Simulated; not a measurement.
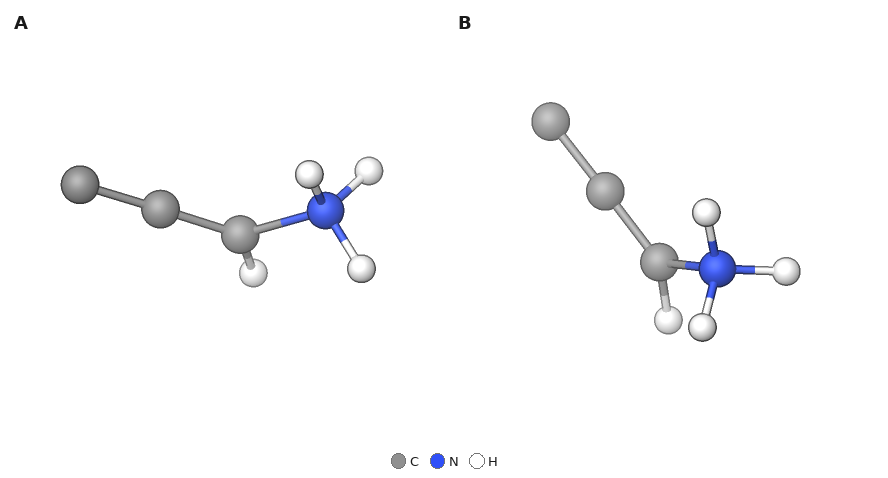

Distant atoms are faded towards the background colour. Charge +1, singlet. The geometry was computed by an optimisation with PBE0-D4/def2-TZVP. No frequency run is at hand to confirm it as a minimum.

How are A and B related: the same structure turned, mirror images, conformers, diastereomers or constitutional isomers?

They are the same structure, C3H4N (charge +1), seen from two directions. With point group Cs it is achiral, so its mirror image would be the same too.

Cost: the PBE0-D4/def2-TZVP run behind this (8 atoms in its input) took 19 s on 2 threads of Arm Neoverse V1. The host was shared, so the time is rough. The program was a development build.
